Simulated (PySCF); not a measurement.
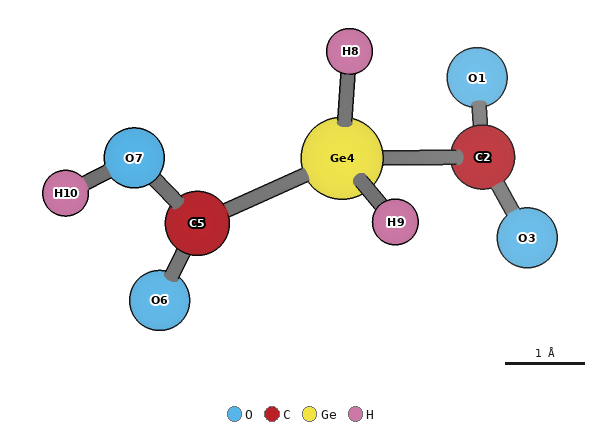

**Figure 1.** The input geometry (ball-and-stick view, seen at a tilt; atoms are numbered from 1 in the order of the input). Sticks mark near contacts. Bond lengths as drawn: C–Ge 2.09 to 2.36 Å, C–O 1.14 to 1.33 Å, Ge–H 1.57 to 1.59 Å and H–O 0.99 Å.

**NMR shielding calculation of C2H3GeO4 (charge −1)**

System: C2H3GeO4, charge −1, SMILES O=[C]([O-])[GeH2][C](=O)O.
Method: GIAO PBE0/pcSseg-1 NMR shielding, non-relativistic, gas phase (PySCF 2.14.0).

The geometry comes from this level: GFN2-xTB, MD frame at 1000 fs, 300 K. It belongs to a series of runs on one base structure; here: MD frame at 1000 fs, 300 K. Figures and captions count atoms from 1; the log counts them from 0 in places.

The input:
```
{"job": {"kind": "nmr", "xc": "PBE0", "basis": "pcSseg-1", "pop": false}, "charge": -1, "multiplicity": 1}
O     -2.703800    -1.083900    -1.125900
C     -2.801500    -0.251600    -0.351200
O     -3.452800     0.615500     0.123400
Ge    -0.801900    -0.345900     0.902300
C      0.996200     0.599500     1.378600
O      1.258600     1.762600     0.984800
O      1.982000    -0.238300     1.678500
H     -0.611100    -1.863000     1.337000
H     -1.372400     0.048900     2.308700
H      2.806100     0.298100     1.785100
```

The first line tells a small driver script what to run in PySCF; the rest is the geometry in Å.

Run as:
```bash
OMP_NUM_THREADS=1 python <driver script> task.json out
```

Log:
```
coarse grid: 45912 points
cycle   1  E = -2454.7125681097  dE =  4.845e-01  |g| = 1.509e+00  |ddm| = 3.152e+00
cycle   2  E = -2453.8649389482  dE =  8.476e-01  |g| = 2.561e+00  |ddm| = 2.433e+00
cycle   3  E = -2454.9977349606  dE = -1.133e+00  |g| = 5.149e-01  |ddm| = 1.900e+00
cycle   4  E = -2455.0420910815  dE = -4.436e-02  |g| = 1.819e-01  |ddm| = 3.909e-01
cycle   5  E = -2455.0474802718  dE = -5.389e-03  |g| = 4.797e-02  |ddm| = 1.402e-01
cycle   6  E = -2455.0478762936  dE = -3.960e-04  |g| = 1.620e-02  |ddm| = 4.369e-02
cycle   7  E = -2455.0479198055  dE = -4.351e-05  |g| = 5.956e-03  |ddm| = 1.462e-02
cycle   8  E = -2455.0479256715  dE = -5.866e-06  |g| = 2.124e-03  |ddm| = 4.523e-03
final grid: 96408 points
cycle   9  E = -2455.0479611944  dE =  2.207e-06  |g| = 4.121e-03  |ddm| = 4.678e-03
cycle  10  E = -2455.0479501730  dE =  1.102e-05  |g| = 8.776e-03  |ddm| = 8.124e-03
cycle  11  E = -2455.0479642128  dE = -1.404e-05  |g| = 7.526e-04  |ddm| = 5.460e-03
cycle  12  E = -2455.0479643147  dE = -1.018e-07  |g| = 5.162e-05  |ddm| = 5.961e-04
cycle  13  E = -2455.0479643153  dE = -5.957e-10  |g| = 2.293e-05  |ddm| = 7.871e-05
```

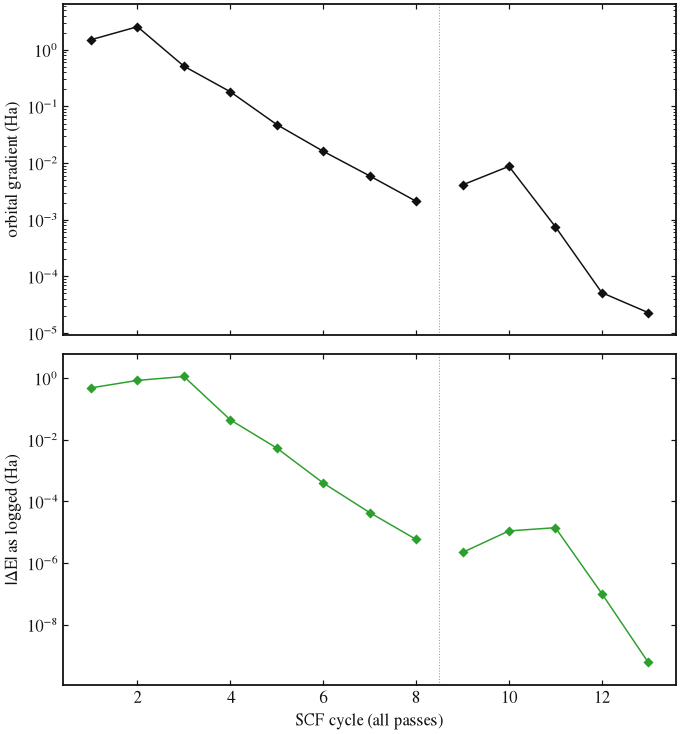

**Figure 2.** Convergence of the self-consistent field: orbital gradient and size of the energy change against the SCF cycle. The dotted line marks the change from a coarse to the final integration grid. The first 8 cycles use a coarse grid, the final grid takes over at cycle 9, and the field converges after 13 cycles in all.

```
converged SCF energy = -2455.0479643153

GIAO shielding tensors (ppm)
atom      isotropic    diamagn.    paramagn.     s11        s22        s33       span
  0 O       59.249     404.258    -345.009      1.397     34.728    141.621    140.224
  1 C       48.241     251.006    -202.764    -52.929    -32.845    230.498    283.428
  2 O       57.432     402.947    -345.515    -13.123     28.089    157.331    170.453
  3 Ge    1672.012    2756.074   -1084.062   1488.165   1733.356   1794.514    306.349
  4 C      -32.012     258.094    -290.107   -166.846     -0.560     71.369    238.215
  5 O     -195.632     405.712    -601.343   -518.230   -235.996    167.331    685.561
  6 O       88.666     391.216    -302.550    -64.551     97.765    232.784    297.334
  7 H       27.332      29.994      -2.662     20.265     25.021     36.710     16.445
  8 H       27.794      30.291      -2.497     22.482     25.256     35.645     13.164
  9 H       25.535      30.659      -5.124     18.201     25.044     33.359     15.158
```

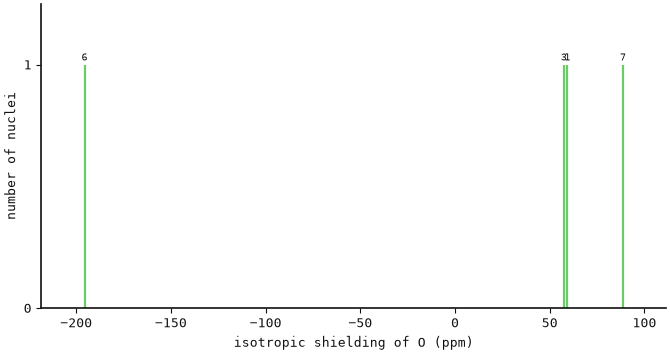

**Figure 3.** Isotropic shieldings of the oxygen nuclei in this fixed geometry, labelled by atom number; shielding grows to the right, so chemical shift grows to the left. The least shielded is O6 (−195.6 ppm), the most shielded O7 (88.7 ppm).

Results in brief:

```csv
quantity,value
outcome,converged
total energy,−2455.047964 hartree
HOMO,−1.52 eV
LUMO,3.30 eV
"isotropic shielding, O",−195.6 to 88.7 ppm
"isotropic shielding, C",−32.0 to 48.2 ppm
"isotropic shielding, Ge",1672.0 ppm
"isotropic shielding, H",25.5 to 27.8 ppm
hardware,"1 CPU thread, shared host"
wall time,23 s
peak memory,0.83 GiB
```

Remarks:

Spin–orbit coupling is left out, which matters for the heavy atoms.

Hardware: one thread of AMD EPYC. The machine was shared with other jobs.
